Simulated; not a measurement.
# 64SiO₂–25Y₂O₃–11Al₂O₃ (mol %) glass: distribution of bond angles

A 64SiO₂–25Y₂O₃–11Al₂O₃ (mol %) glass at 3.63 g/cm³. 164 atoms were melted at 5000 K with the pair potential of Pedone and co-workers (2006) and cooled to 300 K at 1000 K/ps; then Y took the place of Er. After that cell and atoms were relaxed with r²SCAN, which took the density from 3.51 to 3.63 g/cm³.

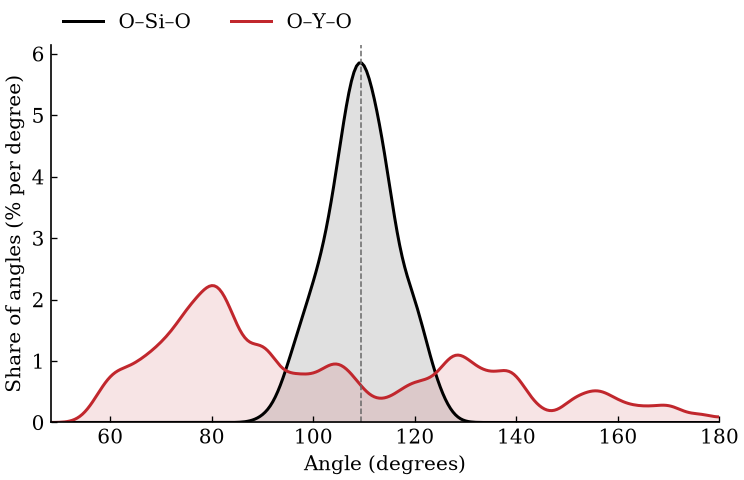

The O–Si–O angles average 109.3° with a standard deviation of 6.7°; every Si atom has four neighbours, and a regular tetrahedron has 109.5° (dashed). The O–Y–O angles average 101.5° with a standard deviation of 30.2°; 11 of the 22 Y atoms have six neighbours, 10 seven and 1 five, counted to 3.0 Å. The curves are smoothed by 2.5°.

Values given without a source come from calculations.

Cost of the run (cell relaxation, r2SCAN, Y11Al5Si14O52, 164 atoms, k-mesh 1×1×1, cutoff 500 eV): 22 min of wall time on 4 threads of Arm Neoverse V2, shared host.
